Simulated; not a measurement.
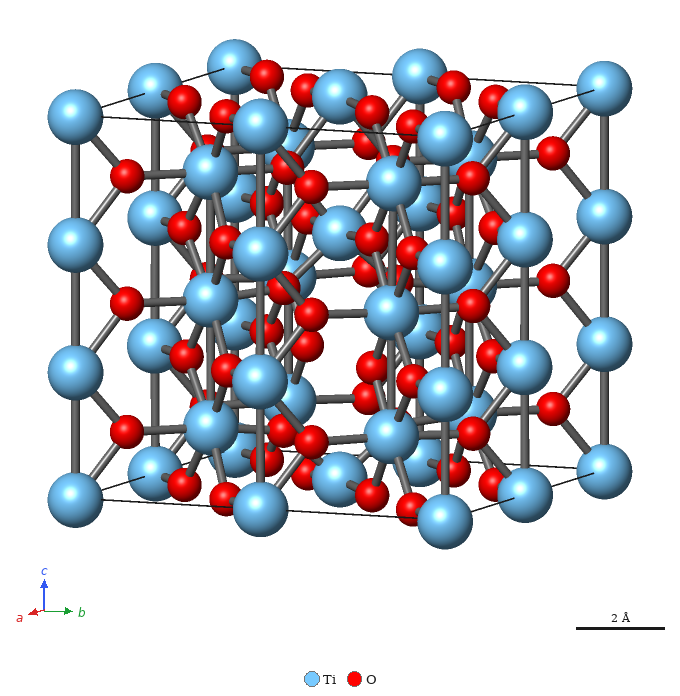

*The structure as given in the input (ball-and-stick view of the cell of the calculation, seen slightly off an axis). An atom can appear more than once, as a periodic image.*

## Run report: Ti₂₃O₄₈ (charge −4), single-point calculation (part 1 of 2)

Ti₂₃O₄₈ (defect cell, 71 atoms in the cell, total charge −4), computed with DFT, HSE06, PAW, plane waves (unnamed code).

Input file:
```yaml
crystal:
  lattice:
    - [9.182828, 0.000000, 0.000000]
    - [0.000000, 9.182828, 0.000000]
    - [0.000000, 0.000000, 8.816612]
  atoms:
    - { symbol: Ti, position: [0.000282, 0.999508, 0.995573] }
    - { symbol: Ti, position: [0.999908, 0.999630, 0.328259] }
    - { symbol: Ti, position: [0.000484, 0.999577, 0.661725] }
    - { symbol: Ti, position: [0.000054, 0.500398, 0.999310] }
    - { symbol: Ti, position: [0.000524, 0.498839, 0.333051] }
    - { symbol: Ti, position: [0.999248, 0.499488, 0.666789] }
    - { symbol: Ti, position: [0.499822, 0.000382, 0.999315] }
    - { symbol: Ti, position: [0.500451, 0.998814, 0.333083] }
    - { symbol: Ti, position: [0.499224, 0.999483, 0.666767] }
    - { symbol: Ti, position: [0.499960, 0.499133, 0.011784] }
    - { symbol: Ti, position: [0.500829, 0.499846, 0.655040] }
    - { symbol: Ti, position: [0.255861, 0.255097, 0.172252] }
    - { symbol: Ti, position: [0.256346, 0.255504, 0.495489] }
    - { symbol: Ti, position: [0.245857, 0.246488, 0.833547] }
    - { symbol: Ti, position: [0.256254, 0.744415, 0.166605] }
    - { symbol: Ti, position: [0.255038, 0.743497, 0.499730] }
    - { symbol: Ti, position: [0.255434, 0.744215, 0.833127] }
    - { symbol: Ti, position: [0.744946, 0.255716, 0.166434] }
    - { symbol: Ti, position: [0.744201, 0.254339, 0.499495] }
    - { symbol: Ti, position: [0.745185, 0.254384, 0.833017] }
    - { symbol: Ti, position: [0.744207, 0.743471, 0.170445] }
    - { symbol: Ti, position: [0.744677, 0.743772, 0.493946] }
    - { symbol: Ti, position: [0.753448, 0.754089, 0.832538] }
    - { symbol: O, position: [0.152643, 0.152166, 0.998481] }
    - { symbol: O, position: [0.151558, 0.151136, 0.333618] }
    - { symbol: O, position: [0.152633, 0.152114, 0.668259] }
    - { symbol: O, position: [0.146072, 0.654729, 0.998063] }
    - { symbol: O, position: [0.150915, 0.651622, 0.333296] }
    - { symbol: O, position: [0.146025, 0.654871, 0.668887] }
    - { symbol: O, position: [0.655041, 0.145800, 0.998109] }
    - { symbol: O, position: [0.652279, 0.150218, 0.333265] }
    - { symbol: O, position: [0.655201, 0.145678, 0.668885] }
    - { symbol: O, position: [0.653040, 0.652475, 0.999440] }
    - { symbol: O, position: [0.657589, 0.657198, 0.333094] }
    - { symbol: O, position: [0.653186, 0.652597, 0.667336] }
    - { symbol: O, position: [0.347258, 0.346669, 0.999520] }
    - { symbol: O, position: [0.342538, 0.342171, 0.333433] }
    - { symbol: O, position: [0.347237, 0.346745, 0.667481] }
    - { symbol: O, position: [0.345132, 0.853878, 0.998068] }
    - { symbol: O, position: [0.348232, 0.848932, 0.333582] }
    - { symbol: O, position: [0.345159, 0.853843, 0.668872] }
    - { symbol: O, position: [0.854093, 0.344852, 0.998121] }
    - { symbol: O, position: [0.849583, 0.347565, 0.333566] }
    - { symbol: O, position: [0.854167, 0.344796, 0.668827] }
    - { symbol: O, position: [0.847493, 0.846962, 0.998686] }
    - { symbol: O, position: [0.848656, 0.848245, 0.333660] }
    - { symbol: O, position: [0.847891, 0.847442, 0.668618] }
    - { symbol: O, position: [0.098442, 0.403401, 0.166778] }
    - { symbol: O, position: [0.098526, 0.403546, 0.500242] }
    - { symbol: O, position: [0.100357, 0.404695, 0.833541] }
    - { symbol: O, position: [0.097253, 0.902529, 0.166068] }
    - { symbol: O, position: [0.097441, 0.902479, 0.500967] }
    - { symbol: O, position: [0.097727, 0.902197, 0.833746] }
    - { symbol: O, position: [0.606765, 0.392991, 0.147316] }
    - { symbol: O, position: [0.606880, 0.392696, 0.519891] }
    - { symbol: O, position: [0.600151, 0.399755, 0.833618] }
    - { symbol: O, position: [0.596385, 0.901346, 0.166795] }
    - { symbol: O, position: [0.596321, 0.901316, 0.500272] }
    - { symbol: O, position: [0.595169, 0.899548, 0.833508] }
    - { symbol: O, position: [0.403864, 0.097934, 0.167103] }
    - { symbol: O, position: [0.404028, 0.098046, 0.499949] }
    - { symbol: O, position: [0.405010, 0.100041, 0.833500] }
    - { symbol: O, position: [0.393430, 0.606408, 0.146893] }
    - { symbol: O, position: [0.393292, 0.606409, 0.520194] }
    - { symbol: O, position: [0.400201, 0.599707, 0.833631] }
    - { symbol: O, position: [0.902965, 0.096851, 0.165993] }
    - { symbol: O, position: [0.902904, 0.096961, 0.501070] }
    - { symbol: O, position: [0.902547, 0.097435, 0.833802] }
    - { symbol: O, position: [0.901863, 0.595926, 0.167133] }
    - { symbol: O, position: [0.901852, 0.595894, 0.499972] }
    - { symbol: O, position: [0.899900, 0.594862, 0.833462] }
  symmetry: { detect: false }
kpoints:
  mp_grid: { grid: [1, 1, 1], shift: [0.25, 0.25, 0.25] }
hamiltonian:
  xc: hse06
total_charge: -4
scf:
  occupations: { method: fermi_dirac, width: 0.01 }
output:
  forces: true
  eigenvalues: true
  populations: true
  charged_corrections: { epsilon: 100 }
  eigenstates: { kpoints: [[0.25, 0.25, 0.25]], e_range: [-6.0, 6.0], localisation: true }
```

Machine: 1 × NVIDIA H100 80GB HBM3, 4 threads of AMD EPYC, 45 GiB of memory available, shared host.

Run as:
```bash
dft run in.yaml --threads 4 --pin off --max-ram 42750MiB --runs-dir r --events-out ev --progress --plain --backend cuda --devices 0, --max-vram 37GiB
```

Output:
```
Pseudopotentials: kind: paw
Functional definition: HSE06
  parameter a = 0.25
  parameter omega = 0.11/bohr
  exchange = pbe_x - a*pbe_x_sr(omega) + a*exact_x_sr(omega)
  correlation = pbe_c
Crystal: 71 atoms, lattice volume = 743.455 Å³
Basis set: ecut = 420 eV, 14577 PW (Γ), exchange–correlation on 128×128×120 points (8 copies of the dense FFT grid, shifted against one another)
Bands: 355, of which v1, the nominal top of the filled ones, is band 284 counted from 1 (283 counted from 0)
Symmetry: 1 space group operations
k-points: 1
Non-local potential: Ti, projectors of the file, l = 0: 3, l = 1: 2, l = 2: 3, l = 3: 1
Non-local potential: O, projectors of the file, l = 0: 2, l = 1: 2, l = 2: 1
PAW form: soft (Blöchl's): semilocal exchange-correlation on the pseudo side does not see the compensation charge
PAW frozen core: Ti, regenerated for the run's functional, and the local potential with it (the file was generated under x = pbe(κ = 0.804, μ = 0.2195149727645171), c = pbe(β = 0.06672455060314922))
PAW frozen core: O, regenerated for the run's functional, and the local potential with it (the file was generated under x = pbe(κ = 0.804, μ = 0.2195149727645171), c = pbe(β = 0.06672455060314922))
PAW one-centre angular grid: Ti, 590 points (default); XC on 64 Gauss nodes
PAW one-centre angular grid: O, 110 points (default); XC on 96 Gauss nodes
Initial density: superposition of atomic densities (neutral atoms scaled as one to the charged cell's electrons: chi_scale 0, normalization atom), corrected by the library's trained network
Initial wavefunctions: pseudopotential atomic-orbital guess
Functional: x = pbe(κ = 0.804, μ = 0.2195149727645171), c = pbe(β = 0.06672455060314922), warm-up for x = pbe(κ = 0.804, μ = 0.2195149727645171) + 0.25 (exact − pbe) at short range (hse, ω = 0.20786987370883472 Å⁻¹), c = pbe(β = 0.06672455060314922); HSE06 as pw.x's `hse` composes it (authors' and Libxc's form: `xc: wpbeh`)
SCF iter   1: F=—  HF=-84779.840742 eV  |F-HF|=—  |Δ(HF+E_count)|=         —  Δρ=1.58e-2  dr2=2.23e0  ethr=1.77e-3  ⟨swp⟩=5.0  Hψ=1437  notcnv=0
preconditioner: auto → none  [insulator: Δε(μ)=2.351 eV  Ē_g=9.826 eV  σ=0.010 eV  W_gap=1.00  n_scr=234 (ndim 8)  ℏωp=26.7 eV  f_vac=0.026  D(μ)=0.00/eV (n_scr^D=0)]
SCF iter   2: F=—  HF=-84780.072333 eV  |F-HF|=—  |Δ(HF+E_count)|=   2.32e-1  Δρ=2.33e-2  dr2=5.63e0  ethr=3.92e-4  ⟨swp⟩=6.0  Hψ=1220  notcnv=0  recentre
SCF iter   3: F=—  HF=-84779.377633 eV  |F-HF|=—  |Δ(HF+E_count)|=   6.95e-1  Δρ=7.21e-3  dr2=5.57e-1  ethr=3.92e-4  ⟨swp⟩=6.0  Hψ=1063  notcnv=0
iter 4 solved again at ethr=7.73e-6 eV; its pass at ethr=9.81e-5 eV (dr2=4.39e-2 eV) is discarded
SCF iter   4: F=—  HF=-84779.286034 eV  |F-HF|=—  |Δ(HF+E_count)|=   9.16e-2  Δρ=2.05e-3  dr2=4.34e-2  ethr=7.73e-6  ⟨swp⟩=7.0  Hψ=1716  notcnv=0  defer=2
SCF iter   5: F=—  HF=-84779.282772 eV  |F-HF|=—  |Δ(HF+E_count)|=   3.26e-3  Δρ=7.67e-4  dr2=2.16e-3  ethr=7.64e-6  ⟨swp⟩=6.0  Hψ=856  notcnv=0
SCF iter   6: F=—  HF=-84779.288485 eV  |F-HF|=—  |Δ(HF+E_count)|=   5.71e-3  Δρ=8.48e-4  dr2=1.17e-2  ethr=3.80e-7  ⟨swp⟩=7.0  Hψ=1213  notcnv=0  defer=1
SCF iter   7: F=—  HF=-84779.287725 eV  |F-HF|=—  |Δ(HF+E_count)|=   7.60e-4  Δρ=2.50e-4  dr2=6.84e-4  ethr=3.80e-7  ⟨swp⟩=6.0  Hψ=1126  notcnv=0  defer=2
SCF iter   8: F=-84779.287581 eV  HF=-84779.287638 eV  |F-HF|=5.77e-5  |Δ(HF+E_count)|=   8.66e-5  Δρ=1.02e-4  dr2=7.86e-5  ethr=1.20e-7  ⟨swp⟩=6.0  Hψ=724  notcnv=0
SCF 1 stopped early in 8 iterations: F = -84779.287581 eV  dr2 = 7.86e-5
  greatest PAW one-centre occupation: 0.999 electrons in one spin orbital (limit 2), on the Ti atom at site 7 (counted from 0), in its partial waves of l = 0
Initial density: handed on by an earlier stage of this run
Initial wavefunctions: those handed on with the density
Functional: x = pbe(κ = 0.804, μ = 0.2195149727645171) + 0.25 (exact − pbe) at short range (hse, ω = 0.20786987370883472 Å⁻¹), c = pbe(β = 0.06672455060314922); HSE06 as pw.x's `hse` composes it (authors' and Libxc's form: `xc: wpbeh`)
Exchange kernel: α = 0.2500, screened, ω = 0.2079 Å⁻¹, Wigner–Seitz truncation, v(0) = 853.4098 eV·Å³, q-mesh 1×1×1, nearest image of the exchange supercell L = 8.82 Å, pair-density grid 45×45×45, without the augmentation charges, whose exchange is taken in its separable form (sized by the pseudopotential files, 64×64×60 at the most)
Frozen-core exchange: fock
SCF iter   1: F=—  HF=-84764.727428 eV  |F-HF|=—  |Δ(HF+E_count)|=         —  Δρ=3.58e-2  dr2=1.35e1  ethr=1.38e-7  ⟨swp⟩=7.0  Hψ=2051  notcnv=0
preconditioner: auto → none  [insulator: Δε(μ)=4.506 eV  Ē_g=12.599 eV  σ=0.010 eV  W_gap=1.00  n_scr=234 (ndim 8)  ℏωp=26.7 eV  f_vac=0.021  D(μ)=0.00/eV (n_scr^D=0)]
SCF iter   2: F=—  HF=-84763.568816 eV  |F-HF|=—  |Δ(HF+E_count)|=    1.16e0  Δρ=3.90e-2  dr2=1.24e1  ethr=1.38e-7  ⟨swp⟩=6.0  Hψ=1991  notcnv=0
SCF iter   3: F=—  HF=-84761.229115 eV  |F-HF|=—  |Δ(HF+E_count)|=    2.34e0  Δρ=6.36e-3  dr2=4.65e-1  ethr=1.38e-7  ⟨swp⟩=6.0  Hψ=1930  notcnv=0
SCF iter   4: F=—  HF=-84761.763369 eV  |F-HF|=—  |Δ(HF+E_count)|=   5.34e-1  Δρ=5.86e-3  dr2=3.41e-1  ethr=1.38e-7  ⟨swp⟩=6.0  Hψ=1665  notcnv=0
SCF iter   5: F=—  HF=-84761.674721 eV  |F-HF|=—  |Δ(HF+E_count)|=   8.86e-2  Δρ=1.52e-3  dr2=9.79e-3  ethr=1.38e-7  ⟨swp⟩=5.0  Hψ=1654  notcnv=0
SCF iter   6: F=—  HF=-84761.690652 eV  |F-HF|=—  |Δ(HF+E_count)|=   1.59e-2  Δρ=1.07e-3  dr2=1.61e-2  ethr=1.38e-7  ⟨swp⟩=5.0  Hψ=1378  notcnv=0
SCF iter   7: F=—  HF=-84761.689722 eV  |F-HF|=—  |Δ(HF+E_count)|=   9.30e-4  Δρ=7.70e-4  dr2=1.17e-2  ethr=1.38e-7  ⟨swp⟩=5.0  Hψ=1419  notcnv=0
SCF iter   8: F=—  HF=-84761.687833 eV  |F-HF|=—  |Δ(HF+E_count)|=   1.89e-3  Δρ=3.49e-4  dr2=2.26e-3  ethr=1.38e-7  ⟨swp⟩=5.0  Hψ=1009  notcnv=0
SCF iter   9: F=-84761.687353 eV  HF=-84761.687456 eV  |F-HF|=1.04e-4  |Δ(HF+E_count)|=   3.77e-4  Δρ=8.51e-5  dr2=1.27e-4  ethr=1.38e-7  ⟨swp⟩=4.0  Hψ=762  notcnv=0
  Residual-converged pass: ⟨swp⟩=4.0  Hψ=1082  notcnv=0  max |occ|·‖R‖ = 4.9e-6 eV (tolerance 6.7e-6 eV)  dr2=1.20e-4  dr2_onsite=3.56e-6  max |Δocc| = 0.0e0
  greatest PAW one-centre occupation: 1.000 electrons in one spin orbital (limit 2), on the Ti atom at site 6 (counted from 0), in its partial waves of l = 0
hybrid outer 1: dexx = +6.186e-1 eV, tail = 1.20e-3 eV
SCF iter   1: F=—  HF=-84761.674905 eV  |F-HF|=—  |Δ(HF+E_count)|=         —  Δρ=1.28e-4  dr2=8.44e-5  ethr=1.06e-6  ⟨swp⟩=6.0  Hψ=975  notcnv=0
preconditioner: auto → none  [insulator: Δε(μ)=3.617 eV  Ē_g=11.858 eV  σ=0.010 eV  W_gap=1.00  n_scr=234 (ndim 8)  ℏωp=26.7 eV  f_vac=0.023  D(μ)=0.00/eV (n_scr^D=0)]
SCF iter   2: F=—  HF=-84761.674892 eV  |F-HF|=—  |Δ(HF+E_count)|=   1.28e-5  Δρ=4.56e-5  dr2=1.64e-5  ethr=1.36e-8  ⟨swp⟩=4.0  Hψ=876  notcnv=0
SCF iter   3: F=—  HF=-84761.674933 eV  |F-HF|=—  |Δ(HF+E_count)|=   4.04e-5  Δρ=3.55e-5  dr2=1.56e-5  ethr=2.20e-9  ⟨swp⟩=5.0  Hψ=1217  notcnv=0
SCF iter   4: F=—  HF=-84761.674930 eV  |F-HF|=—  |Δ(HF+E_count)|=   2.74e-6  Δρ=1.29e-5  dr2=1.66e-6  ethr=2.20e-9  ⟨swp⟩=4.0  Hψ=753  notcnv=0
SCF iter   5: F=—  HF=-84761.674930 eV  |F-HF|=—  |Δ(HF+E_count)|=   3.10e-7  Δρ=5.53e-6  dr2=3.13e-7  ethr=2.57e-10  ⟨swp⟩=4.0  Hψ=790  notcnv=0
SCF iter   6: F=—  HF=-84761.674932 eV  |F-HF|=—  |Δ(HF+E_count)|=   2.04e-6  Δρ=7.74e-6  dr2=3.89e-7  ethr=2.20e-11  ⟨swp⟩=6.0  Hψ=1397  notcnv=0
SCF iter   7: F=—  HF=-84761.674932 eV  |F-HF|=—  |Δ(HF+E_count)|=   7.96e-8  Δρ=2.85e-6  dr2=3.95e-8  ethr=2.20e-11  ⟨swp⟩=4.0  Hψ=891  notcnv=0
SCF iter   8: F=—  HF=-84761.674932 eV  |F-HF|=—  |Δ(HF+E_count)|=   7.86e-9  Δρ=1.51e-6  dr2=3.00e-8  ethr=8.83e-12 (applied; sched 6.17e-12)  ⟨swp⟩=3.0  Hψ=744  notcnv=0
SCF iter   9: F=-84761.674932 eV  HF=-84761.674932 eV  |F-HF|=1.04e-8  |Δ(HF+E_count)|=   1.45e-7  Δρ=1.73e-6  dr2=1.62e-8  ethr=4.23e-12 (applied; sched 1.45e-12)  ⟨swp⟩=8.0  Hψ=1203  notcnv=0
SCF 3 converged in 9 iterations: F = -84761.674932 eV  dr2 = 1.62e-8
  Residual-converged pass: ⟨swp⟩=2.0  Hψ=638  notcnv=0  max |occ|·‖R‖ = 1.3e-6 eV (tolerance 2.6e-6 eV)  dr2=1.63e-8  dr2_onsite=1.48e-9  max |Δocc| = 0.0e0
  greatest PAW one-centre occupation: 1.000 electrons in one spin orbital (limit 2), on the Ti atom at site 7 (counted from 0), in its partial waves of l = 0
hybrid outer 2: dexx = +5.358e-5 eV, tail = 2.70e-7 eV, Δε = 3.61e-3 eV (about 5.76e-5 eV left of the loop's levels), ΔF = 1.57e-2 eV/Å (tail 1.34e-3)
SCF iter   1: F=—  HF=-84761.674934 eV  |F-HF|=—  |Δ(HF+E_count)|=         —  Δρ=4.28e-6  dr2=1.52e-7  ethr=2.38e-10  ⟨swp⟩=13.0  Hψ=1262  notcnv=0
preconditioner: auto → none  [insulator: Δε(μ)=3.615 eV  Ē_g=11.856 eV  σ=0.010 eV  W_gap=1.00  n_scr=234 (ndim 8)  ℏωp=26.7 eV  f_vac=0.023  D(μ)=0.00/eV (n_scr^D=0)]
SCF iter   2: F=—  HF=-84761.674934 eV  |F-HF|=—  |Δ(HF+E_count)|=   3.15e-8  Δρ=2.27e-6  dr2=4.69e-8  ethr=2.49e-11  ⟨swp⟩=4.0  Hψ=781  notcnv=0
SCF iter   3: F=-84761.674934 eV  HF=-84761.674934 eV  |F-HF|=2.33e-9  |Δ(HF+E_count)|=   9.04e-9  Δρ=6.43e-7  dr2=7.73e-9  ethr=9.17e-12 (applied; sched 6.38e-12)  ⟨swp⟩=3.0  Hψ=772  notcnv=0
SCF 4 converged in 3 iterations: F = -84761.674934 eV  dr2 = 7.73e-9
  Residual-converged pass: ⟨swp⟩=3.0  Hψ=641  notcnv=0  max |occ|·‖R‖ = 2.9e-6 eV (tolerance 3.7e-6 eV)  dr2=8.10e-9  dr2_onsite=3.54e-10  max |Δocc| = 0.0e0
```

The HSE06 single point behind this (71 atoms in its input) needed 26 s on one NVIDIA H100 GPU, with 4 threads of AMD EPYC 7R13. The machine was shared, so the time is rough. The unnamed code was a development build.
